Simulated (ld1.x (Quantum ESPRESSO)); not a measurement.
**Pseudopotential generation for osmium: TM, PBE**

Task: generate the file, and judge it by its errors in other configurations, its logarithmic derivatives, its ghosts and its cutoff.

Method: ld1.x (Quantum ESPRESSO) 7.5, PBE, scalar-relativistic.

## 1. The design

Typed settings, in words:

```
element                 : osmium (Os, Z = 76)
type                    : norm-conserving Troullier–Martins (Kleinman–Bylander form)
frozen core             : [Xe] 4f14
valence charge          : 8
reference configuration : 5d7 6s1 6p0
partial waves           : 6s (bound): rc 2.65 bohr; 6p (bound, empty): rc 2.85 bohr; 5d (bound): rc 2.45 bohr
local potential         : the d channel
core correction         : Bessel-smoothed model core inside 1.95 bohr
```

The nodes and maxima of the atom's own shells, from an earlier all-electron run, set the scale for the radii.

All-electron outer shells of the reference configuration (PBE, scalar-relativistic, ld1.x):

| shell | level (eV) | outermost node (bohr) | outermost maximum (bohr) |
| --- | --- | --- | --- |
| 4f | -49.54 | – | 0.40 |
| 5p | -48.63 | 0.55 | 1.03 |
| 6s | -5.43 | 1.21 | 2.54 |
| 5d | -4.70 | 0.60 | 1.38 |
| 6p | -0.99 | 1.45 | 3.79 |

## 2. Generating the potential

Os.in

```
 &input
   title='Os', zed=76., rel=1, dft='PBE', iswitch=3,
   config='[Xe] 4f14 5d7 6s1 6p0',
   nld=3, rlderiv=3.10, eminld=-2.0, emaxld=5.0, deld=0.02
 /
 &inputp
   pseudotype=2, tm=.true., lloc=2,
   nlcc=.true., new_core_ps=.true., rcore=1.95,
   file_pseudopw='Os.UPF', file_wfcaegen='ae.wfc', file_wfcncgen='nc.wfc', file_beta='beta', file_chi='chi'
 /
3
6S  1  0   1.00   0.00  2.65  2.65  0.0
6P  2  1   0.00   0.00  2.85  2.85  0.0
5D  3  2   7.00   0.00  2.45  2.45  0.0
 &test
   configts(1)='5d7 6s1 6p0'
 /
```

Command:

```bash
$ ld1.x < Os.in > Os.out
```

Output in Os.out (without the banner and most projector matrices):

```text
     Program LD1 v.7.5
     --------------------------- All-electron run ----------------------------

     Os
     scalar relativistic calculation

     atomic number is 76.00
     dft =PBE   lsd =0 sic =0 latt =0  beta=0.20 tr2=1.0E-14
     Exchange-correlation= PBE
                           (   1   4   3   4   0   0   0)
     mesh =1275 r(mesh) =  98.91557 a.u. xmin = -7.00 dx = 0.01250
     1 Ry =  13.60569312 eV, c = 137.03599908

     n l     nl                  e(Ry)          e(Ha)          e(eV)
     1 0     1S 1( 2.00)     -5429.9726     -2714.9863    -73878.5411
     2 0     2S 1( 2.00)      -945.5173      -472.7586    -12864.4179
     2 1     2P 1( 6.00)      -823.1787      -411.5894    -11199.9168
     3 0     3S 1( 2.00)      -219.8990      -109.9495     -2991.8781
     3 1     3P 1( 6.00)      -183.9842       -91.9921     -2503.2325
     4 0     4S 1( 2.00)       -46.2661       -23.1330      -629.4823
     4 1     4P 1( 6.00)       -34.4888       -17.2444      -469.2441
     3 2     3D 1(10.00)      -143.8971       -71.9485     -1957.8196
     5 0     5S 1( 2.00)        -6.5552        -3.2776       -89.1885
     5 1     5P 1( 6.00)        -3.5744        -1.7872       -48.6318
     4 2     4D 1(10.00)       -19.8754        -9.9377      -270.4193
     4 3     4F 1(14.00)        -3.6413        -1.8206       -49.5419
     5 2     5D 1( 7.00)        -0.3457        -0.1729        -4.7042
     6 0     6S 1( 1.00)        -0.3991        -0.1996        -5.4303
     6 1     6P 1( 0.00)        -0.0726        -0.0363        -0.9883

     final scf error:  6.2E-15 reached in  39 iterations

     Etot =  -34507.692899 Ry,  -17253.846450 Ha, -469501.079966 eV

     Ekin =   38256.705724 Ry,   19128.352862 Ha,  520508.997984 eV
     Encl =  -85544.975905 Ry,  -42772.487953 Ha,-1163898.690378 eV
     Eh   =   13457.144907 Ry,    6728.572454 Ha,  183093.783923 eV
     Exc  =    -676.567626 Ry,    -338.283813 Ha,   -9205.171495 eV

     normalization and overlap integrals

     s(1S/1S) =  1.000000  <r> =   0.0177  <r2> =    0.0004  r(max) =   0.0110
     s(2S/2S) =  1.000000  <r> =   0.0749  <r2> =    0.0066  r(max) =   0.0636
     s(2P/2P) =  1.000000  <r> =   0.0673  <r2> =    0.0055  r(max) =   0.0520
     s(3S/3S) =  1.000000  <r> =   0.1939  <r2> =    0.0430  r(max) =   0.1794
     s(3P/3P) =  1.000000  <r> =   0.1945  <r2> =    0.0439  r(max) =   0.1772
     s(4S/4S) =  1.000000  <r> =   0.4318  <r2> =    0.2104  r(max) =   0.4042
     s(4P/4P) =  1.000000  <r> =   0.4594  <r2> =    0.2400  r(max) =   0.4250
     s(3D/3D) =  1.000000  <r> =   0.1762  <r2> =    0.0364  r(max) =   0.1450
     s(5S/5S) =  1.000000  <r> =   1.0075  <r2> =    1.1403  r(max) =   0.9110
     s(5P/5P) =  1.000000  <r> =   1.1744  <r2> =    1.5643  r(max) =   1.0323
     s(4D/4D) =  1.000000  <r> =   0.4890  <r2> =    0.2767  r(max) =   0.4357
     s(4F/4F) =  1.000000  <r> =   0.5568  <r2> =    0.3828  r(max) =   0.4042
     s(5D/5D) =  1.000000  <r> =   1.8987  <r2> =    4.4389  r(max) =   1.3761
     s(6S/6S) =  1.000000  <r> =   3.0843  <r2> =   10.9522  r(max) =   2.5390
     s(6P/6P) =  1.000000  <r> =   5.0725  <r2> =   30.8022  r(max) =   3.7877

     ------------------------ End of All-electron run ------------------------

     --------------------- Generating NC pseudopotential ---------------------

      Generating local pot.: lloc=2, matching radius rcloc =   2.4500

      Computing core charge for nlcc:

       r > 1.95 : true rho core
      Core charge pseudized with two Bessel functions
      Integrated core pseudo-charge :   7.92

      Wfc   6S  rcut= 2.636  Using Troullier-Martins method

      Wfc   6P  rcut= 2.841  Using Troullier-Martins method

     ------------------- End of pseudopotential generation -------------------

     [... the all-electron block is printed once more ...]


     Computing logarithmic derivative in   3.08187
     Computing logarithmic derivative in   3.08187
     Computing the partial wave expansion
     R is outside the sphere for l=    0 j= 0.00
     R is outside the sphere for l=    1 j= 0.00
       no projector for channel:   2

     ---------------------- Testing the pseudopotential ----------------------

     Os
     scalar relativistic calculation

     atomic number is 76.00   valence charge is  8.00
     dft =PBE   lsd =0 sic =0 latt =0  beta=0.20 tr2=1.0E-14
     mesh =1275 r(mesh) =  98.91557 xmin = -7.00 dx = 0.01250

     n l     nl             e AE (Ry)        e PS (Ry)    De AE-PS (Ry)
     3 2     5D   1( 7.00)       -0.34575       -0.34575        0.00000
     1 0     6S   1( 1.00)       -0.39912       -0.39912        0.00000
     2 1     6P   1( 0.00)       -0.07264       -0.07264       -0.00000

     eps = 8.3E-16  iter = 12

     Etot =  -34507.692899 Ry,  -17253.846450 Ha, -469501.079966 eV
     Etotps =   -40.557422 Ry,     -20.278711 Ha,    -551.811842 eV

     Ekin =      25.730739 Ry,      12.865370 Ha,     350.084541 eV
     Encl =     -77.037207 Ry,     -38.518604 Ha,   -1048.144601 eV
     Ehrt =      28.636607 Ry,      14.318304 Ha,     389.620890 eV
     Ecxc =     -18.358707 Ry,      -9.179353 Ha,    -249.782928 eV
     (Ecc =     -10.096956 Ry,      -5.048478 Ha,    -137.376089 eV)
     Epseu=       0.471145 Ry,       0.235573 Ha,       6.410255 eV

     ---------------------- End of pseudopotential test ----------------------
```

It took 2 s on 1 thread of Neoverse-V1, shared host. (Generation and the later configuration tests together.)

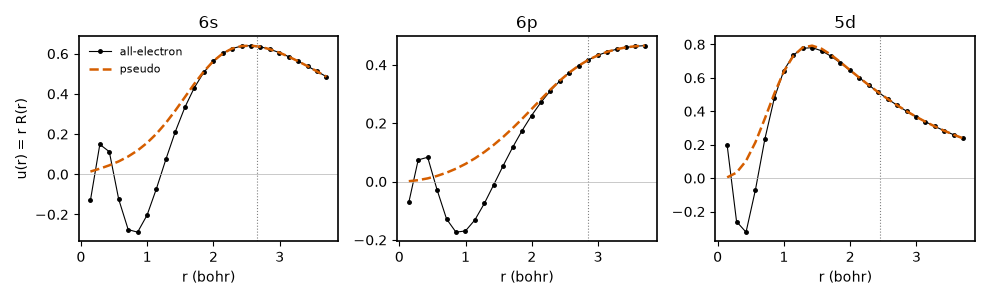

Bound waves of the atom and their pseudo partners (6s, 6p, 5d), with the matching radii dotted. The curves join 26 sampled radii, too few to resolve the innermost nodes.

[end of part 1 of 2]
